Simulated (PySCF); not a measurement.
**CH11B2N3Si2: density, localisation and related maps**

```xyz
19

B    -1.3155    2.0353   -0.7047
N    -1.0889    0.7050   -0.3335
Si   -2.3459   -0.5052   -0.2040
C    -1.1437   -1.9155    0.2649
N     0.1477   -1.2592    0.2856
B     0.2210    0.1060   -0.0054
N     1.4349    0.8381    0.0280
Si    3.0332    0.3140    0.3987
H    -0.4296    2.8031   -0.7937
H    -2.4146    2.3811   -0.9326
H    -3.2949   -0.1892    0.8700
H    -3.0154   -0.7327   -1.4892
H    -1.3665   -2.3560    1.2432
H    -1.1471   -2.7387   -0.4586
H     0.9393   -1.8329    0.5249
H     1.3297    1.8096   -0.2164
H     3.8362    1.5337    0.4973
H     3.0454   -0.4201    1.6710
H     3.5647   -0.5669   -0.6531
```

Geometry: GFN2-xTB.

The calculation used PBE0/pcSseg-1, SCF density, gas phase, non-relativistic in PySCF 2.14.0.

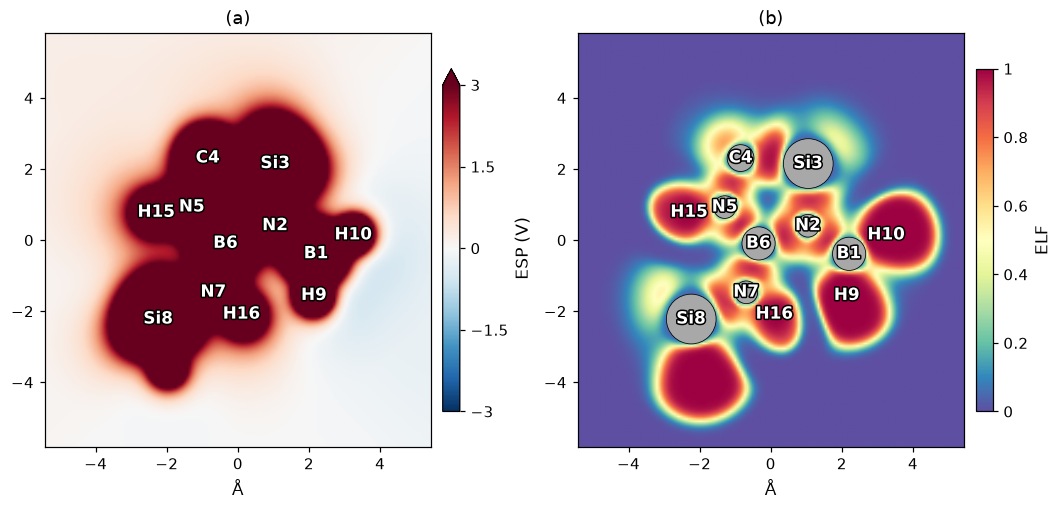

Figure 1. (a) molecular electrostatic potential; (b) ELF on the plane of atoms B1, N2 and Si3. Grey discs cover the atomic cores in the ELF map.

### Interpret the plot.

- The section cuts through B, N, Si, C and H sites.
- B–N (1.40 Å): the ELF peaks at about 0.95 between the atoms, as expected for a short, strongly polar bond.
- C–N (1.45 Å): the ELF peaks at about 0.90 between the atoms: a shared electron pair.
- Si–N (1.72 Å): the ELF peaks at about 0.90 between the atoms: a polar covalent bond.
- C–Si (1.91 Å): the ELF peaks at about 0.95 between the atoms (a shared electron pair).
- N–H (1.01 Å): the ELF climbs to about 1 towards the hydrogen, as it does in any bond to H: a covalent bond by its length.
- In this plane, outside the dense part of the molecule, the potential is most negative (−0.5 V) near H10.

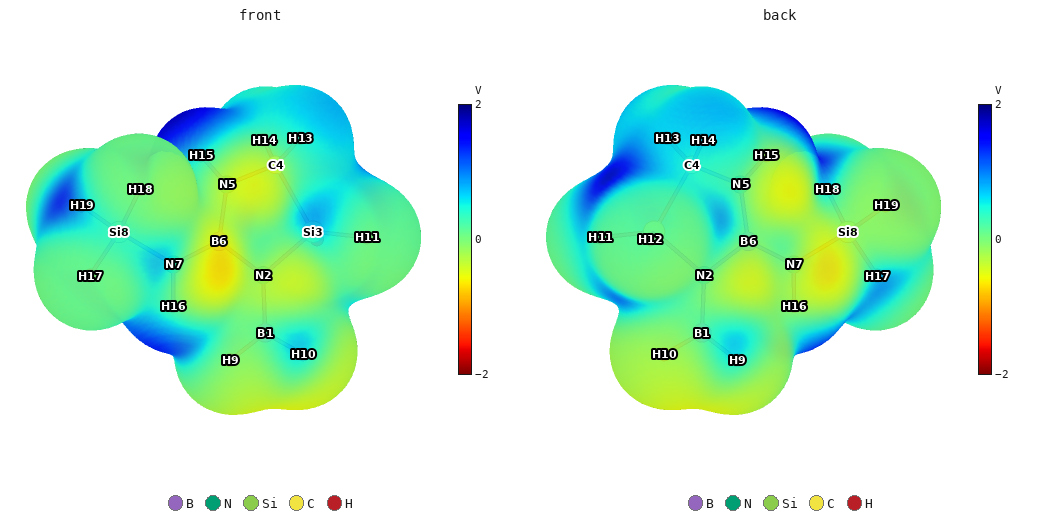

Figure 2. The electrostatic potential painted on the density surface at 0.002 e/bohr³, seen from the front and from behind; red is negative and blue positive.

### Describe the electrostatic potential map.

The most negative region (about −0.7 V, or −16 kcal/mol for a unit charge) lies over N7, the most positive (about +1.7 V, or +39 kcal/mol for a unit charge) over Si3 and H15.

### What dipole moment does the calculation give?

Its dipole moment is 1.83 D.

Run time: the PBE0/pcSseg-1 NMR shielding run behind this (19 atoms in its input) needed 32 s of wall time on one thread of Intel Xeon 6975P-C, with a peak memory of 0.93 GiB. The host was shared with other jobs.
